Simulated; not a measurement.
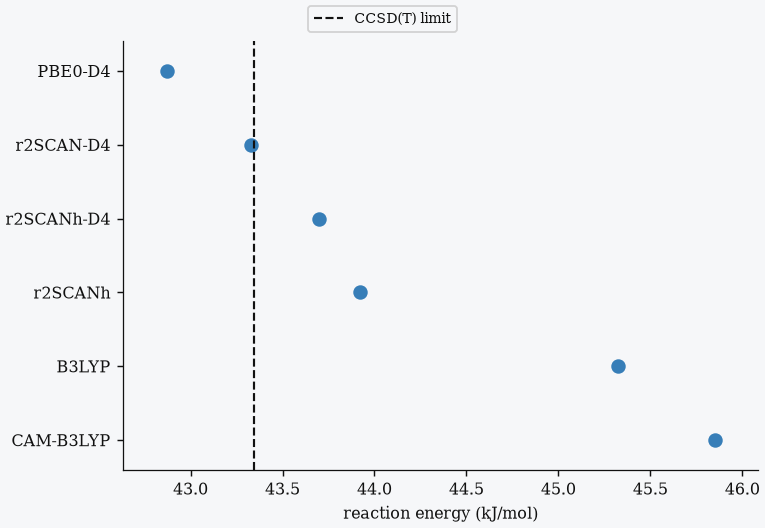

Electronic reaction energy of SnSiH₃ClF₂ ([F][Sn]([F])([SiH3])[Cl]) + SiHBr₃ (Br[SiH](Br)Br) → SnBrClF₂ ([F][Sn]([F])([Cl])[Br]) + Si₂H₄Br₂ ([SiH3][SiH](Br)Br) (SMILES in brackets) at several levels (functionals in def2-TZVPP unless a basis is named), isolated molecules at PBE0-D4 triple-zeta geometries, minima by their frequencies, no zero-point or thermal terms. The line is frozen-core CCSD(T) at the basis limit (MP2 extrapolated from triple and quadruple zeta, plus CCSD(T) less MP2 in a smaller set). No dispersion term is added to r2SCANh, B3LYP and CAM-B3LYP. Core potentials past Kr.

Question: Which level comes closest to the line (CCSD(T) limit), and which misses most?

Answer: Closest r2SCAN-D4 (43.3 kJ/mol), against 43.3 kJ/mol; farthest CAM-B3LYP (45.8 kJ/mol).

Question: Give the values.

Answer:
| level | kJ/mol | less CCSD(T) limit |
| --- | --- | --- |
| PBE0-D4 | 42.9 | −0.5 |
| r2SCAN-D4 | 43.3 | 0.0 |
| r2SCANh-D4 | 43.7 | 0.4 |
| r2SCANh | 43.9 | 0.6 |
| B3LYP | 45.3 | 2.0 |
| CAM-B3LYP | 45.8 | 2.5 |
| CCSD(T) limit | 43.3 | 0.0 |

Caveats: no scalar relativity up to krypton; outer-core shells are correlated without core-valence functions, which makes the correlated values less sure; spin-orbit coupling is left out, and with Sn it can shift these values.
